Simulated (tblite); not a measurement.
## C6H12BNO: geometry relaxation (part 1 of 2)

C6H12BNO, SMILES CB1CCN(C(C)=O)C1, computed with GFN2-xTB geometry optimisation, gas phase (tblite 0.8.0).

It belongs to a series of runs on one base structure; here: constitutional isomer.

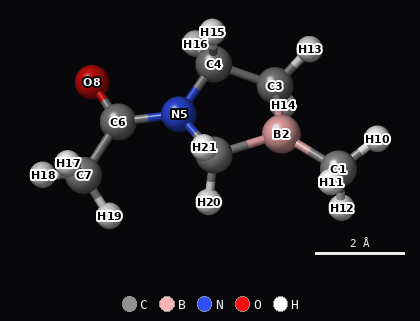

Figure 1. The input geometry (ball-and-stick view, seen at a tilt; atoms are numbered from 1 in the order of the input).

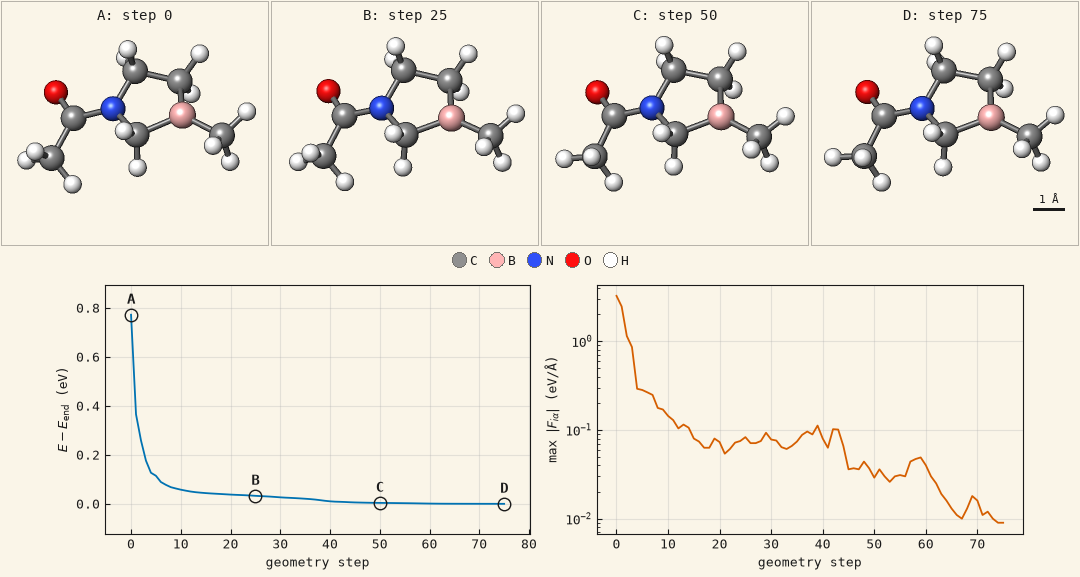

Figure 2. Frames of the relaxation (ball-and-stick view, seen at a tilt) above the curves, on which the letters mark them (steps are counted from 0).

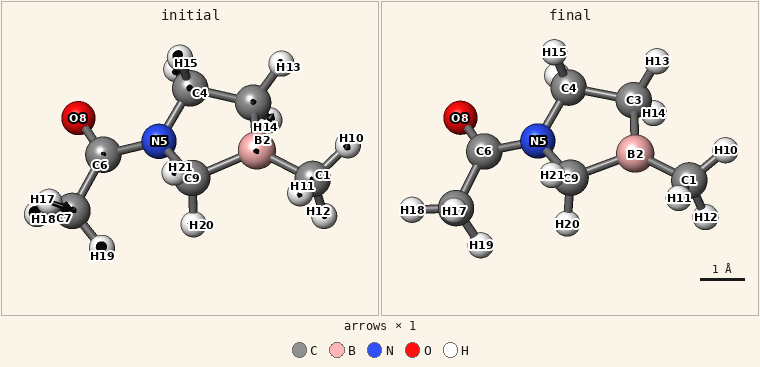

Figure 3. Before (left) and after (right) the relaxation, at one scale (ball-and-stick view, seen at a tilt). The black arrows give the displacements, at true length. H17 moves most after the best rigid fit: 0.64 Å. Largest moves by element: H 0.64 Å, C 0.14 Å, B 0.11 Å, N 0.08 Å, O 0.05 Å. Among the contacts that change: N5–C6 1.421 → 1.347 Å, C6–O8 1.274 → 1.219 Å, C3–C4 1.478 → 1.533 Å, C3–H13 1.140 → 1.089 Å. Among the angles that change: H18–C7–H19 115.5° → 108.9°, B2–C3–H13 109.6° → 116.1°, B2–C1–H11 106.5° → 113.0°. After 75 geometry steps the energy has fallen by 0.772 eV. The largest force component goes from 3.2 to 0.009 eV/Å. (Atoms are counted from 1 in the order of the input.)

The input that produced these results follows, with the program's output.

## Input file
```
{"job": {"kind": "relax", "xc": "GFN2-xTB", "basis": "xTB"}, "charge": 0, "multiplicity": 1}
C     -2.784200     1.260100     0.017300
B     -1.540700     0.324400     0.248300
C     -1.438300    -1.247600     0.068200
C     -0.096100    -1.538500     0.615100
N      0.749500    -0.418600     0.282600
C      2.135600    -0.549400    -0.000100
C      2.982400     0.645300    -0.358000
O      2.684600    -1.696700     0.067500
C     -0.002100     0.804400     0.251100
H     -3.698400     0.687100     0.297500
H     -2.630100     2.147900     0.652300
H     -2.777100     1.514600    -1.053000
H     -2.269600    -1.754700     0.661000
H     -1.557000    -1.543200    -1.004400
H     -0.137200    -1.556600     1.739700
H      0.312700    -2.495000     0.228600
H      3.288200     1.084400     0.635800
H      3.918400     0.208400    -0.772700
H      2.465300     1.343800    -1.006400
H      0.199300     1.450000    -0.616800
H      0.186100     1.347000     1.200500
```

The first line tells a small driver script what to run in tblite; the rest is the geometry in Å.

Run as:
```bash
OMP_NUM_THREADS=1 python <driver script> task.json out
```

## The program's output
```
step      E/eV     max force
  0    -739.33751    3.502
  1    -739.74407    2.661
  2    -739.85088    1.256
  3    -739.93341    0.872
  4    -739.98274    0.334
  5    -739.99505    0.320
  6    -740.02061    0.282
  7    -740.03211    0.256
  8    -740.04167    0.232
  9    -740.04702    0.195
 10    -740.05188    0.165
 11    -740.05591    0.169
 12    -740.05955    0.145
 13    -740.06221    0.117
 14    -740.06416    0.106
 15    -740.06581    0.097
 16    -740.06723    0.090
 17    -740.06841    0.090
 18    -740.06953    0.075
 19    -740.07073    0.090
 20    -740.07192    0.077
 21    -740.07290    0.074
 22    -740.07371    0.068
 23    -740.07460    0.078
 24    -740.07574    0.099
 25    -740.07696    0.104
 26    -740.07806    0.081
 27    -740.07907    0.074
 28    -740.08021    0.096
 29    -740.08165    0.110
 30    -740.08317    0.094
 31    -740.08436    0.078
 32    -740.08532    0.068
 33    -740.08635    0.069
 34    -740.08754    0.082
 35    -740.08886    0.105
 36    -740.09034    0.115
 37    -740.09222    0.109
 38    -740.09468    0.097
 39    -740.09733    0.114
 40    -740.09941    0.081
 41    -740.10079    0.078
 42    -740.10142    0.105
 43    -740.10219    0.136
 44    -740.10320    0.084
 45    -740.10397    0.038
 46    -740.10448    0.046
 47    -740.10494    0.047
 48    -740.10534    0.054
 49    -740.10563    0.047
 50    -740.10584    0.034
 51    -740.10606    0.037
 52    -740.10630    0.032
 53    -740.10656    0.037
 54    -740.10681    0.039
 55    -740.10705    0.041
 56    -740.10731    0.041
 57    -740.10762    0.047
 58    -740.10797    0.050
 59    -740.10833    0.051
 60    -740.10866    0.052
 61    -740.10890    0.045
 62    -740.10910    0.029
 63    -740.10924    0.021
 64    -740.10932    0.018
 65    -740.10938    0.016
 66    -740.10943    0.014
 67    -740.10947    0.013
 68    -740.10950    0.014
 69    -740.10954    0.019
 70    -740.10957    0.016
 71    -740.10961    0.012
 72    -740.10963    0.013
 73    -740.10964    0.011
 74    -740.10966    0.010
 75    -740.10969    0.010
```

## Trajectory as extended XYZ (Å, eV, eV/Å), 23 of the 76 frames kept, from step=0 to step=75
```
21
Properties=species:S:1:pos:R:3:forces:R:3 step=0 energy=-739.33751
C    -2.7842    1.2601    0.0173    0.3270  -0.7550   0.7700
B    -1.5407    0.3244    0.2483    0.6310   0.0190  -1.3200
C    -1.4383   -1.2476    0.0682   -2.6460   0.2070   0.2090
C    -0.0961   -1.5385    0.6151    1.3560  -1.1440   0.9460
N     0.7495   -0.4186    0.2826    3.2030  -0.0870  -1.2460
C     2.1356   -0.5494   -0.0001   -0.9400  -3.2450   0.5570
C     2.9824    0.6453   -0.3580    0.4800  -0.5540   1.2600
O     2.6846   -1.6967    0.0675   -1.7720   3.0190  -0.1100
C    -0.0021    0.8044    0.2511   -0.8970   0.3160   0.7240
H    -3.6984    0.6871    0.2975    0.4310   0.9570  -0.4050
H    -2.6301    2.1479    0.6523   -0.6380  -0.1790  -0.5890
H    -2.7771    1.5146   -1.0530   -0.3410   0.1240   0.5950
H    -2.2696   -1.7547    0.6610    1.0180   0.1860  -0.8460
H    -1.5570   -1.5432   -1.0044    0.1090   0.1550   0.8470
H    -0.1372   -1.5566    1.7397   -0.0260  -0.4070  -0.6540
H     0.3127   -2.4950    0.2286    0.1520   0.5570   0.3810
H     3.2882    1.0844    0.6358   -0.4360   0.0460  -1.0790
H     3.9184    0.2084   -0.7727   -0.7450   0.5850  -0.0670
H     2.4653    1.3438   -1.0064    0.2980   0.0550   0.1180
H     0.1993    1.4500   -0.6168    0.2530  -0.1320   0.3790
H     0.1861    1.3470    1.2005    0.1810   0.2770  -0.4680
21
Properties=species:S:1:pos:R:3:forces:R:3 step=3 energy=-739.93341
C    -2.7633    1.2378    0.0375    0.1580  -0.0220  -0.0100
B    -1.5190    0.3209    0.1941    0.1410   0.0480  -0.3730
C    -1.4788   -1.2349    0.0803    0.4420  -0.0410   0.1260
C    -0.0693   -1.5494    0.6276   -0.1070   0.0320  -0.2000
N     0.7882   -0.4218    0.2529   -0.0530  -0.0370  -0.1550
C     2.1134   -0.5751    0.0055    0.0700  -0.8590   0.1320
C     2.9755    0.6246   -0.3274   -0.1380  -0.0680  -0.0560
O     2.6535   -1.6791    0.0699   -0.5790   0.4300   0.0090
C    -0.0123    0.8019    0.2661    0.1400  -0.0350  -0.0480
H    -3.6883    0.7232    0.2836   -0.0580   0.2320  -0.0520
H    -2.6586    2.1430    0.6292   -0.2670   0.0950  -0.1220
H    -2.7930    1.5190   -1.0214   -0.1910   0.0950   0.2470
H    -2.2474   -1.7595    0.6381   -0.0200  -0.2040  -0.0380
H    -1.5556   -1.5385   -0.9716   -0.0030  -0.0170   0.2060
H    -0.1340   -1.5749    1.7219    0.1330  -0.2200  -0.0010
H     0.3260   -2.4861    0.2412    0.2390   0.0320   0.1010
H     3.2725    1.0933    0.6057   -0.1370   0.2590   0.0450
H     3.8909    0.2304   -0.7775   -0.2340   0.1470  -0.0800
H     2.4851    1.3367   -0.9914    0.1150  -0.0510   0.1570
H     0.2101    1.4439   -0.5953    0.2270   0.0020   0.2040
H     0.1953    1.3617    1.1853    0.1220   0.1820  -0.0940
21
Properties=species:S:1:pos:R:3:forces:R:3 step=7 energy=-740.03211
C    -2.7570    1.2439    0.0396   -0.0490   0.0660  -0.0670
B    -1.4985    0.3273    0.1530   -0.1610   0.0010   0.1290
C    -1.4555   -1.2450    0.0945   -0.1560   0.1420  -0.0630
C    -0.0600   -1.5607    0.6235    0.0300   0.0550   0.0400
N     0.7760   -0.4305    0.2352    0.1050   0.0300   0.1070
C     2.0957   -0.6082    0.0156    0.0470   0.2480  -0.0400
C     2.9532    0.6129   -0.3120   -0.0680  -0.0020  -0.0110
O     2.6013   -1.7147    0.0783    0.0420  -0.0980  -0.0070
C     0.0083    0.8051    0.2598   -0.0680   0.0110  -0.0680
H    -3.6969    0.7538    0.2795    0.0380  -0.0280   0.0360
H    -2.6962    2.1639    0.6152    0.0340   0.0010   0.0110
H    -2.8271    1.5444   -1.0052   -0.0580   0.0800  -0.0710
H    -2.2345   -1.7848    0.6303    0.0570   0.0010   0.0570
H    -1.5501   -1.5485   -0.9506    0.0790  -0.0700  -0.0560
H    -0.1053   -1.6127    1.7173    0.0940  -0.0630   0.0770
H     0.3719   -2.4839    0.2507    0.1090  -0.0760  -0.1000
H     3.2405    1.1286    0.6077   -0.1190  -0.1120  -0.0660
H     3.8604    0.2477   -0.7928   -0.0430   0.0110   0.0910
H     2.4826    1.3363   -0.9767   -0.1460  -0.1490   0.0820
H     0.2646    1.4559   -0.5778    0.1860   0.0190  -0.0700
H     0.2177    1.3859    1.1692    0.0460  -0.0650  -0.0110
21
Properties=species:S:1:pos:R:3:forces:R:3 step=10 energy=-740.05188
C    -2.7658    1.2571    0.0312    0.0360  -0.0220  -0.0030
B    -1.5073    0.3339    0.1586    0.0720   0.0300  -0.1110
C    -1.4575   -1.2417    0.0930    0.1060  -0.0160   0.0560
C    -0.0537   -1.5640    0.6256    0.0010   0.0350  -0.0190
N     0.7791   -0.4280    0.2453   -0.0450   0.0230   0.0590
C     2.0955   -0.6091    0.0168   -0.0310  -0.0930   0.0110
C     2.9423    0.6098   -0.3098   -0.0310  -0.0400  -0.0150
O     2.5882   -1.7253    0.0788    0.0730   0.1440  -0.0360
C     0.0102    0.8103    0.2493    0.0120  -0.0160   0.0120
H    -3.6975    0.7565    0.2840    0.0170   0.0260  -0.0110
H    -2.7010    2.1731    0.6149    0.0190  -0.0210  -0.0270
H    -2.8444    1.5632   -1.0137   -0.0390   0.0230   0.0390
H    -2.2249   -1.7914    0.6364    0.0230   0.0320   0.0060
H    -1.5389   -1.5598   -0.9530    0.0320   0.0340   0.0780
H    -0.0844   -1.6310    1.7232    0.0170  -0.0320  -0.0610
H     0.3949   -2.4848    0.2422   -0.0730   0.1310  -0.0390
H     3.2171    1.1278    0.6081   -0.0530  -0.0530   0.0290
H     3.8507    0.2515   -0.7879    0.0280   0.0220   0.0440
H     2.4564    1.3234   -0.9689   -0.1260  -0.0810  -0.0150
H     0.3037    1.4614   -0.5824   -0.0050  -0.1010   0.0250
H     0.2285    1.3840    1.1626   -0.0330  -0.0280  -0.0220
21
Properties=species:S:1:pos:R:3:forces:R:3 step=14 energy=-740.06416
C    -2.7639    1.2611    0.0248    0.0140   0.0020  -0.0120
B    -1.5016    0.3400    0.1420    0.0050  -0.0150  -0.0090
C    -1.4479   -1.2369    0.1009   -0.0450   0.0290  -0.0040
C    -0.0492   -1.5597    0.6276    0.0050  -0.0280   0.0290
N     0.7801   -0.4258    0.2611    0.0600  -0.0350  -0.0100
C     2.0912   -0.6130    0.0181    0.0660   0.0080  -0.0020
C     2.9283    0.6046   -0.3099   -0.0080   0.0450   0.0130
O     2.5962   -1.7215    0.0737   -0.0040  -0.1060   0.0060
C     0.0139    0.8100    0.2455    0.0400  -0.0060   0.0170
H    -3.6939    0.7620    0.2851    0.0200  -0.0160   0.0010
H    -2.6982    2.1750    0.6107    0.0520  -0.0090   0.0120
H    -2.8628    1.5797   -1.0134   -0.0030   0.0010  -0.0170
H    -2.2141   -1.7877    0.6426   -0.0210   0.0400   0.0330
H    -1.5254   -1.5606   -0.9414   -0.0010   0.0120  -0.0120
H    -0.0689   -1.6496    1.7201   -0.0220  -0.0260   0.0610
H     0.3980   -2.4667    0.2244   -0.0080  -0.0530  -0.0740
H     3.1898    1.1181    0.6133   -0.0500   0.0450   0.0220
H     3.8478    0.2591   -0.7765   -0.0280   0.0370  -0.0070
H     2.4167    1.2996   -0.9680    0.0060   0.0060  -0.0420
H     0.3275    1.4479   -0.5844   -0.0250   0.0050  -0.0410
H     0.2273    1.3814    1.1580   -0.0520   0.0640   0.0370
21
Properties=species:S:1:pos:R:3:forces:R:3 step=17 energy=-740.06841
C    -2.7605    1.2624    0.0208    0.0230   0.0030  -0.0140
B    -1.4959    0.3412    0.1337   -0.0120   0.0140   0.0510
C    -1.4464   -1.2339    0.1046    0.0040   0.0060  -0.0050
C    -0.0473   -1.5627    0.6311    0.0030  -0.0090  -0.0280
N     0.7863   -0.4295    0.2667   -0.0100   0.0200   0.0540
C     2.0972   -0.6191    0.0194    0.0000  -0.0170   0.0080
C     2.9228    0.6081   -0.3084   -0.0120  -0.0370   0.0080
O     2.5994   -1.7300    0.0718   -0.0090   0.0370  -0.0130
C     0.0212    0.8090    0.2468   -0.0270  -0.0050  -0.0120
H    -3.6895    0.7616    0.2855    0.0510  -0.0020   0.0040
H    -2.6889    2.1742    0.6108    0.0360  -0.0260  -0.0050
H    -2.8694    1.5855   -1.0154    0.0140  -0.0030  -0.0020
H    -2.2139   -1.7794    0.6494   -0.0260   0.0330   0.0130
H    -1.5214   -1.5583   -0.9377   -0.0240  -0.0120  -0.0050
H    -0.0669   -1.6602    1.7248    0.0020  -0.0390  -0.0250
H     0.3951   -2.4647    0.2085   -0.0150  -0.0450   0.0160
H     3.1727    1.1220    0.6194   -0.0500   0.0490  -0.0570
H     3.8447    0.2676   -0.7736   -0.0020   0.0630   0.0080
H     2.4026    1.2922   -0.9747    0.0550  -0.0250   0.0320
H     0.3308    1.4421   -0.5898    0.0020  -0.0010   0.0210
H     0.2185    1.3891    1.1605   -0.0010  -0.0050  -0.0490
21
Properties=species:S:1:pos:R:3:forces:R:3 step=20 energy=-740.07192
C    -2.7535    1.2639    0.0154    0.0150  -0.0030   0.0110
B    -1.4919    0.3430    0.1335    0.0310  -0.0290  -0.0170
C    -1.4458   -1.2306    0.1071    0.0150  -0.0420   0.0100
C    -0.0457   -1.5676    0.6307   -0.0310  -0.0190  -0.0050
N     0.7911   -0.4311    0.2800   -0.0390  -0.0170   0.0220
C     2.1004   -0.6241    0.0220   -0.0730   0.0150   0.0110
C     2.9163    0.6067   -0.3057    0.0150   0.0220  -0.0090
O     2.6015   -1.7350    0.0681    0.0010   0.0210  -0.0110
C     0.0236    0.8070    0.2465   -0.0040  -0.0070   0.0030
H    -3.6777    0.7607    0.2867   -0.0020  -0.0050   0.0100
H    -2.6745    2.1701    0.6105    0.0110   0.0300   0.0020
H    -2.8726    1.5903   -1.0179    0.0330  -0.0010  -0.0070
H    -2.2175   -1.7661    0.6573    0.0030   0.0130  -0.0140
H    -1.5224   -1.5579   -0.9347   -0.0460  -0.0080   0.0220
H    -0.0650   -1.6768    1.7245    0.0020  -0.0420  -0.0640
H     0.3900   -2.4701    0.1969   -0.0150   0.0290   0.0470
H     3.1492    1.1342    0.6166   -0.0080   0.0450   0.0140
H     3.8430    0.2850   -0.7695    0.0720  -0.0080   0.0240
H     2.3976    1.2825   -0.9770   -0.0370   0.0230  -0.0400
H     0.3341    1.4369   -0.5919    0.0160  -0.0110   0.0080
H     0.2109    1.3959    1.1555    0.0410  -0.0060  -0.0170
21
Properties=species:S:1:pos:R:3:forces:R:3 step=24 energy=-740.07574
C    -2.7424    1.2656    0.0125   -0.0060   0.0090   0.0120
B    -1.4845    0.3402    0.1289   -0.0280   0.0300   0.0000
C    -1.4462   -1.2324    0.1101   -0.0390   0.0260  -0.0170
C    -0.0496   -1.5761    0.6290    0.0250   0.0090   0.0020
N     0.7899   -0.4354    0.2966    0.0260   0.0130  -0.0410
C     2.0962   -0.6242    0.0252    0.0690   0.0220  -0.0220
C     2.9105    0.6125   -0.3052   -0.0310   0.0250   0.0030
O     2.6008   -1.7342    0.0617    0.0000   0.0240  -0.0060
C     0.0266    0.8032    0.2472    0.0130   0.0060   0.0100
H    -3.6644    0.7603    0.2899   -0.0030   0.0310  -0.0030
H    -2.6566    2.1715    0.6090   -0.0050  -0.0030  -0.0170
H    -2.8670    1.5944   -1.0202    0.0310  -0.0160   0.0220
H    -2.2230   -1.7518    0.6650   -0.0220  -0.0400   0.0270
H    -1.5356   -1.5617   -0.9285   -0.0310  -0.0370  -0.0230
H    -0.0640   -1.7059    1.7165   -0.0320  -0.0060   0.0690
H     0.3846   -2.4740    0.1913    0.0350  -0.0300  -0.0550
H     3.1209    1.1575    0.6142   -0.0090   0.0020  -0.0220
H     3.8521    0.3024   -0.7547   -0.0640  -0.0050   0.0750
H     2.3860    1.2750   -0.9888    0.0280  -0.0230  -0.0250
H     0.3427    1.4275   -0.5934    0.0100  -0.0310  -0.0170
H     0.2140    1.4028    1.1479    0.0310  -0.0050   0.0280
21
Properties=species:S:1:pos:R:3:forces:R:3 step=27 energy=-740.07907
C    -2.7333    1.2680    0.0130   -0.0040   0.0110   0.0010
B    -1.4803    0.3397    0.1250    0.0100   0.0010   0.0630
C    -1.4521   -1.2335    0.1106    0.0350  -0.0240   0.0090
C    -0.0512   -1.5837    0.6277    0.0070  -0.0070  -0.0180
N     0.7911   -0.4390    0.3048   -0.0170  -0.0150  -0.0010
C     2.0977   -0.6194    0.0254   -0.0340  -0.0410   0.0140
C     2.9024    0.6234   -0.3046   -0.0310  -0.0340   0.0300
O     2.6024   -1.7290    0.0544    0.0710   0.0130  -0.0140
C     0.0312    0.8004    0.2501   -0.0020  -0.0010  -0.0010
H    -3.6548    0.7647    0.2929   -0.0280   0.0420  -0.0050
H    -2.6413    2.1746    0.6059   -0.0150   0.0170   0.0060
H    -2.8543    1.5945   -1.0197   -0.0010  -0.0030  -0.0130
H    -2.2305   -1.7449    0.6746    0.0310  -0.0020   0.0050
H    -1.5549   -1.5712   -0.9254    0.0020  -0.0210   0.0170
H    -0.0691   -1.7322    1.7162   -0.0100   0.0550  -0.0380
H     0.3837   -2.4792    0.1802    0.0030   0.0340  -0.0390
H     3.0957    1.1806    0.6104   -0.0440   0.0300  -0.0060
H     3.8547    0.3147   -0.7287   -0.0350  -0.0010   0.0120
H     2.3791    1.2674   -1.0069    0.0620  -0.0170  -0.0150
H     0.3509    1.4139   -0.5976   -0.0080  -0.0100  -0.0030
H     0.2238    1.4072    1.1460    0.0070  -0.0240  -0.0030
21
Properties=species:S:1:pos:R:3:forces:R:3 step=31 energy=-740.08436
C    -2.7184    1.2758    0.0141   -0.0090   0.0070   0.0100
B    -1.4729    0.3377    0.1339   -0.0290  -0.0260  -0.0090
C    -1.4551   -1.2385    0.1139   -0.0210   0.0140   0.0030
C    -0.0529   -1.5978    0.6197   -0.0160   0.0030  -0.0250
N     0.7911   -0.4506    0.3186    0.0230  -0.0130  -0.0130
C     2.0957   -0.6206    0.0291    0.0350   0.0180  -0.0010
C     2.8804    0.6346   -0.2959    0.0560   0.0290  -0.0200
O     2.6228   -1.7198    0.0387   -0.0400  -0.0290   0.0200
C     0.0392    0.7927    0.2548   -0.0090  -0.0410   0.0040
H    -3.6464    0.7857    0.2959   -0.0250   0.0230  -0.0080
H    -2.6199    2.1853    0.6015   -0.0080   0.0230  -0.0030
H    -2.8345    1.5949   -1.0219    0.0050  -0.0030   0.0020
H    -2.2321   -1.7338    0.6945    0.0350  -0.0080   0.0260
H    -1.5842   -1.5925   -0.9135    0.0310   0.0310   0.0120
H    -0.0776   -1.7626    1.7052    0.0460   0.0110  -0.0370
H     0.3844   -2.4794    0.1481   -0.0110  -0.0100   0.0150
H     3.0340    1.2282    0.6030   -0.0760   0.0060   0.0180
H     3.8500    0.3347   -0.6798    0.0680  -0.0300   0.0050
H     2.3820    1.2470   -1.0423   -0.0110  -0.0050  -0.0130
H     0.3630    1.3878   -0.6052   -0.0460   0.0140   0.0250
H     0.2423    1.4084    1.1417    0.0010  -0.0150  -0.0120
```

Timing: the GFN2-xTB geometry optimisation behind this (21 atoms in its input) needed 1.9 s (wall time) on one thread of Intel Xeon at 2.5 GHz, with a peak memory of 0.18 GiB. The host was shared, so the time is rough.
